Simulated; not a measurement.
# Current across vacuum gaps: Pd(100) / 4.75 Å vacuum / Pd(100) and others, part 2 of 2

Wanted: the decay constant and apparent barrier from a series of gaps about Pd(100) / 4.75 Å vacuum / Pd(100).

unnamed code; plane-wave DFT, PBE, PAW files; density and current solved under bias between two reservoirs (Landauer), atoms on ideal sites; PAW set soft_1.

So far, I/V at the lowest positive bias, per cell (G₀): step 2 (gap of 4.75 Å) 0.0957; step 3 (another cell, gap 6.5 A, plane to plane) 0.00318.

## Step 4: The sweep at 3.25 Å, gap 3.25 A, plane to plane

The electrodes are moved to 3.25 Å; the physical settings stay.

The cell differs from the one that the last finished run ended in (c 67.178 → 63.928 Å).

Input file input.yaml:

```yaml
crystal:
  lattice:
    - [2.7505039575, 0.0, 0.0]
    - [0.0, 2.7505039575, 0.0]
    - [0.0, 0.0, 63.9276]
  atoms:
    - { symbol: Pd, position: [0.0, 0.0, 0.1094988706] }
    - { symbol: Pd, position: [0.5, 0.5, 0.1399223497] }
    - { symbol: Pd, position: [0.0, 0.0, 0.1703458287] }
    - { symbol: Pd, position: [0.5, 0.5, 0.2007693078] }
    - { symbol: Pd, position: [0.0, 0.0, 0.2311927868] }
    - { symbol: Pd, position: [0.5, 0.5, 0.2616162659] }
    - { symbol: Pd, position: [0.0, 0.0, 0.292039745] }
    - { symbol: Pd, position: [0.5, 0.5, 0.322463224] }
    - { symbol: Pd, position: [0.0, 0.0, 0.3528867031] }
    - { symbol: Pd, position: [0.5, 0.5, 0.3833101821] }
    - { symbol: Pd, position: [0.0, 0.0, 0.4137336612] }
    - { symbol: Pd, position: [0.5, 0.5, 0.4441571403] }
    - { symbol: Pd, position: [0.0, 0.0, 0.4745806193] }
    - { symbol: Pd, position: [0.0, 0.0, 0.5254193807] }
    - { symbol: Pd, position: [0.5, 0.5, 0.5558428597] }
    - { symbol: Pd, position: [0.0, 0.0, 0.5862663388] }
    - { symbol: Pd, position: [0.5, 0.5, 0.6166898179] }
    - { symbol: Pd, position: [0.0, 0.0, 0.6471132969] }
    - { symbol: Pd, position: [0.5, 0.5, 0.677536776] }
    - { symbol: Pd, position: [0.0, 0.0, 0.707960255] }
    - { symbol: Pd, position: [0.5, 0.5, 0.7383837341] }
    - { symbol: Pd, position: [0.0, 0.0, 0.7688072132] }
    - { symbol: Pd, position: [0.5, 0.5, 0.7992306922] }
    - { symbol: Pd, position: [0.0, 0.0, 0.8296541713] }
    - { symbol: Pd, position: [0.5, 0.5, 0.8600776503] }
    - { symbol: Pd, position: [0.0, 0.0, 0.8905011294] }
kpoints:
  mp_grid: { grid: [7, 7, 1] }
hamiltonian:
  xc: pbe
  pseudopotentials: { kind: paw, paw: { folder: soft_1 } }
scf:
  occupations: { method: fermi_dirac, width: 0.1 }
  max_iter: 80
output:
  current_voltage:
    leads: [[5, 7], [18, 20]]
    bias: [0.6]
    kmesh: [16, 16]
    de: 0.036
    electrode_ends: [12, 13]
  write_potential: true
  write_density: true
  volumetric_format: npy
```

Command:

```sh
> dft run input.yaml --threads 4 --pin off --max-ram 15360MiB --backend cpu --events-out ev --progress --plain --runs-dir out
```

Numbers of over 12 decimals in the logs are rounded to 6 here.

Log:

```text
[...]
Crystal: 26 atoms, lattice volume = 483.630 Å³
Basis set: ecut = 420 eV, 9657 PW (Γ)
Bands: 281, of which v1, the nominal top of the filled ones, is band 234 counted from 1 (233 counted from 0)
Symmetry: 16 space group operations
[...]
k-points: 10 of 49
[...]
k-point 2: bands = [... 230 lower, 14.1346, 14.2307, 14.2707, 14.2779, 14.3154, 14.3304, 14.4029, 14.4080, ... 43 higher]
  k-point 9: bands = [... 230 lower, 14.8522, 14.8580, 14.8925, 14.8927, 16.9643, 16.9993, 17.4866, 17.5770, ... 43 higher]
--- Current–voltage curve ---
[...]
electrodes : end at 30.34 and 33.59 Å
  density    : 314 bands, filled at a thermal energy of 1.000e-1 eV; current at 300 K
[...]
At 0 V the conductance is 4.6789e-5 S, 6.1847e14 S/m².
[key lines of the parts left out:]
SCF converged after 14 iterations
Free energy (F): -181293.937918 eV
Fermi energy:    14.543929 eV
```

The job ended after 6.7 min (4 threads of Intel Xeon Platinum 8488C (Sapphire Rapids), shared host; peak memory 4.3 GiB).

This step gave:

| Property | Result |
| --- | --- |
| free energy | -181293.9379 eV |
| energy at zero smearing | -181293.1069 eV |
| Fermi energy | 14.54 eV |
| conductance at 0 V | 6.18e14 S/m² |
| conductance at 0 V per cell | 0.6039 G₀ |
| current at 0.6 V | 2.23e-5 A |
| voltage drop at 0.6 V | 0.5106 V |
| I/V at the lowest positive bias, per cell | 0.4807 G₀ |

Cell area 7.565 Å². The current through one cell, I by bias:

```
bias (V)  current through one cell, I (μA)
   0.000                                 0
   0.600                              22.3
```

I/V at 0.6 V is 0.4807 G0 per cell, against 0.003184 at 6.5 Å. The conductance at 0 V is 1.3 times that: the 0 V transmission averaged over ±0.3 eV is 0.65; the step from there to 0.48 is the change of the transmission under bias.

By hand for the two widest gaps: β = ln(0.0957/0.00318) / (6.5 − 4.75) Å = 1.94 Å⁻¹, and ħ²β²/8m = 0.9525 eV Å² × β² = 3.60 eV.

## Step 5: All levels side by side

Times are for 4 threads of Intel Xeon Platinum 8488C (Sapphire Rapids), shared host. The runs compared:

```
no.  gap (A, plane to plane)  I/V at the lowest positive bias, per cell (G₀)  current at 0.6 V (A)     time  memory (GiB)
  1                     3.25                                          0.4807               2.23e-5  6.7 min           4.3
  2                     4.75                                         0.09568               4.45e-6  7.4 min           4.9
  3                      6.5                                        0.003184               1.48e-7  7.8 min           4.4
```

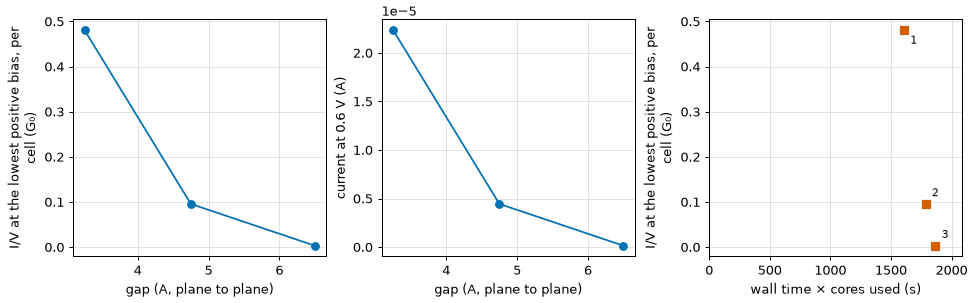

The series as plots; the last panel sets the first result against cost, with the runs numbered as in the table.

The runs together. The transmission per spin at 0 V, zone mean by energy, zero at the Fermi level:

```
energy (eV)   3.25    4.75      6.5
     -0.288  0.913   0.141  0.00318
     -0.252  0.874   0.130  0.00280
     -0.216  0.889   0.117  0.00265
     -0.180  0.827   0.130  0.00488
     -0.144  0.809   0.108  0.00270
     -0.108  0.716   0.110  0.00298
     -0.072  0.709   0.103  0.00310
     -0.036  0.611   0.107  0.00342
      0.000  0.600  0.0916  0.00304
      0.036  0.579  0.0912  0.00304
      0.072  0.551  0.0900  0.00304
      0.108  0.503  0.0880  0.00298
      0.144  0.493  0.0844  0.00291
      0.180  0.524  0.0889  0.00308
      0.216  0.505  0.0874  0.00306
      0.252  0.504  0.0880  0.00313
      0.288  0.495  0.0880  0.00316
```

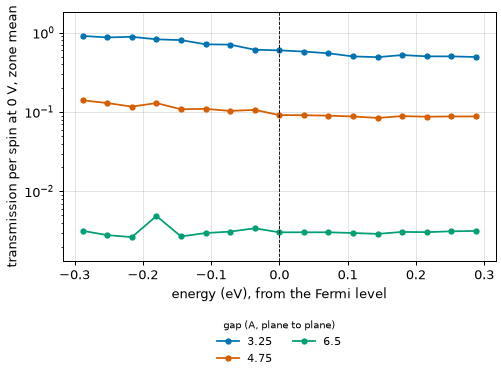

Transmission per spin at 0 V, zone mean, plotted against energy.

## Step 6: Summary of results

```
I/V at 0.6 V, gap 3.25 Å                      : 0.4807 G0 per cell
I/V at 0.6 V, gap 4.75 Å                      : 0.09568 G0 per cell
I/V at 0.6 V, gap 6.5 Å                       : 0.003184 G0 per cell
decay constant β over all gaps                : 1.55 Å⁻¹
decay constant β between the two widest gaps  : 1.94 Å⁻¹
apparent barrier ħ²β²/8m from the widest gaps : 3.60 eV
```

**Reading.** Between the two widest gaps the current (at 0.6 V) falls by a factor of 7.0 per ångström (β = 1.9 Å⁻¹), an apparent barrier of 3.6 eV. The gaps are counted from plane to plane of nuclei. Over all gaps β is 1.6 Å⁻¹, lower, since the current saturates towards contact (0.48 G0 per cell at 3.25 Å). An apparent barrier under the work function is expected while the two surface potentials overlap. The conductance at 0 V is 1.3 times I/V at 3.25 Å. At 3.25 Å the 0 V transmission averaged over ±0.3 eV is 0.65; the step from there to 0.48 is the change of the transmission under bias. The decay is taken from the current. At 0.6 V the share of the bias that falls between the cuts in the two leads rises from 85 % at 3.25 Å to 99.9 % at 6.5 Å. On every other k-point the current at 4.75 Å differs by up to 4.1 % (at 0.6 V), a sign, though no proof, that the mesh serves.

[Logs are printed without paths, hosts, clocks, repeated set-up lines and the standing remarks that a program may print on its own settings, such as how far it seeks lower states.]

[Hosts, paths, dates, database ids (printed as entryN), source tags and the programs' standing remarks are cut or masked in the printed files.]
